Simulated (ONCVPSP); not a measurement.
# Run report: Cm, pseudopotential generation

- system: curium (Cm, Z = 96), core [Xe] 4f14 5d10 6s2, reference valence 5f6.5 6p6 6d1.5 7s2, valence charge 16.
- method: ONCV potential, PBE, fully relativistic, made with ONCVPSP 4.0.1

**Outcome**

| quantity | value |
| --- | --- |
| outcome | ended with an error |
| hardware | 1 CPU thread, shared host |
| wall time | 0.69 s |

**Diagnosis**

The generator stopped with the message “ERROR pspot: first pseudo wave function has node, program will stop”. In words: the optimised pseudo-wave of the first projector has a node, so the radial equation cannot be inverted for a potential. It was at work on the s channel when it stopped.

**Input file**
```
# ATOM AND REFERENCE CONFIGURATION
# atsym  z   nc   nv     iexc    psfile
  Cm 96.00   14    4        4      upf
#
#   n    l    f
    1    0    2.00
    2    0    2.00
    2    1    6.00
    3    0    2.00
    3    1    6.00
    3    2   10.00
    4    0    2.00
    4    1    6.00
    4    2   10.00
    4    3   14.00
    5    0    2.00
    5    1    6.00
    5    2   10.00
    6    0    2.00
    5    3    6.50
    6    1    6.00
    6    2    1.50
    7    0    2.00
#
# PSEUDOPOTENTIAL AND OPTIMIZATION
# lmax
    3
#
#   l,   rc,      ep,       ncon, nbas, qcut
    0    3.00    0.00    4    8    2.40
    1    2.45    0.00    5    9    6.70
    2    2.50    0.00    3    6    3.70
    3    1.60    0.00    3    8    9.70
#
# LOCAL POTENTIAL
# lloc, lpopt,  rc(5),   dvloc0
    4    5    1.00    0.00
#
# VANDERBILT-KLEINMAN-BYLANDER PROJECTORs
# l, nproj, debl
    0    1    0.70
    1    2    1.70
    2    1    3.00
    3    2    2.10
#
# MODEL CORE CHARGE
# icmod, fcfact, rcfact
    0    0.00    0.00
#
# LOG DERIVATIVE ANALYSIS
# epsh1, epsh2, depsh
   -2.00    5.00    0.02
#
# OUTPUT GRID
# rlmax, drl
    6.00    0.01
#
# TEST CONFIGURATIONS
# ncnf
    4
# nvcnf
#   n    l    f
    4
    5    3    7.00
    6    1    6.00
    6    2    1.00
    7    0    2.00
#
    4
    5    3    7.00
    6    1    6.00
    6    2    1.00
    7    0    1.00
#
    4
    5    3    7.00
    6    1    6.00
    6    2    1.00
    7    0    0.00
#
    4
    5    3    7.00
    6    1    6.00
    6    2    0.00
    7    0    2.00
#
```

Run as:
```bash
oncvpspr.x < Cm.dat > Cm.out
```

**The program's output (extracts)**
```
ONCVPSP  (Optimized Norm-Conservinng Vanderbilt PSeudopotential)
relativistic version 4.0.1

#   n    l    f        energy (Ha)
    1    0    2.00    -4.7276221D+03
    2    0    2.00    -8.9758872D+02
    2    1    6.00    -6.9194173D+02    -8.6630179D+02
    3    0    2.00    -2.2981743D+02
    3    1    6.00    -1.7503780D+02    -2.1566856D+02
    3    2   10.00    -1.4513756D+02    -1.5316499D+02
    4    0    2.00    -6.0174732D+01
    4    1    6.00    -4.2913061D+01    -5.3734004D+01
    4    2   10.00    -3.0867506D+01    -3.2825352D+01
    4    3   14.00    -1.7058261D+01    -1.7586902D+01
    5    0    2.00    -1.3780196D+01
    5    1    6.00    -8.5066121D+00    -1.1202850D+01
    5    2   10.00    -4.3517190D+00    -4.7549500D+00
    6    0    2.00    -2.1075206D+00
    5    3    6.50    -2.8896587D-01    -3.4192376D-01
    6    1    6.00    -8.9243402D-01    -1.3392700D+00
    6    2    1.50    -8.1337399D-02    -1.0509838D-01
    7    0    2.00    -1.7499100D-01

Reference configufation results
  iterations    28
  all-electron total energy (Ha)   -3.13662816D+04

Begin loop to  construct optimized pseudo wave functions
and semi-local pseudopoentials for all angular momenta

Calculating optimized projector #   1

 for l=   0

    Fraction of norm inside rc  0.302640
    Optimizing pswf for qcut=   2.40 a_B^-1,  ecut=   2.89 Ha
    Residual kinetic energy error=  1.02D-04 Ha
 ERROR pspot:  first pseudo wave function has node,          program will stop
 ERROR pspot: try changing psp parameters for this l
```

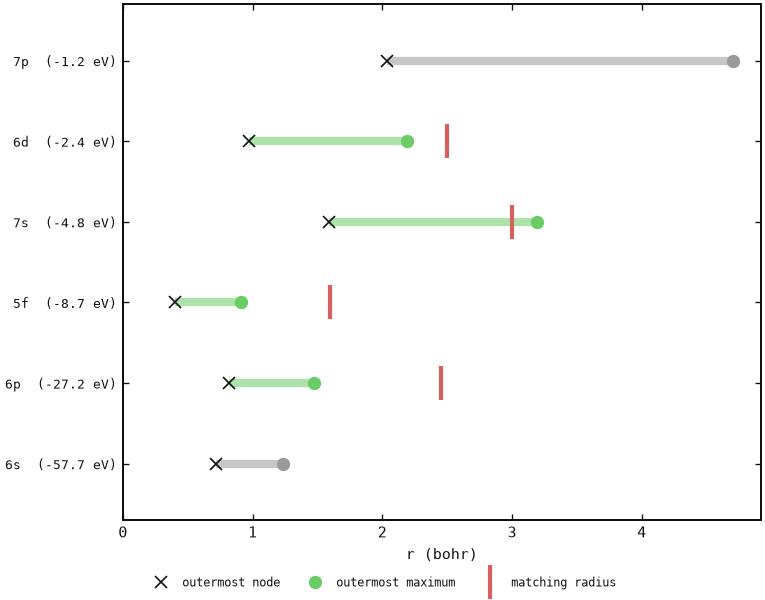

Fig. 1: Outer shells of the all-electron reference atom: each bar runs from the outermost node (or the nucleus) to the outermost maximum of u(r); the tick is the radius chosen for the pseudo-wave. Shells without a tick have no pseudo-wave of their own. Levels, nodes and maxima are from ld1.x, scalar-relativistic.

- Radii against the shells: 6p: 2.45 bohr, outside the maximum; 5f: 1.60 bohr, outside the maximum; 7s: 3.00 bohr, between node and maximum; 6d: 2.50 bohr, outside the maximum.
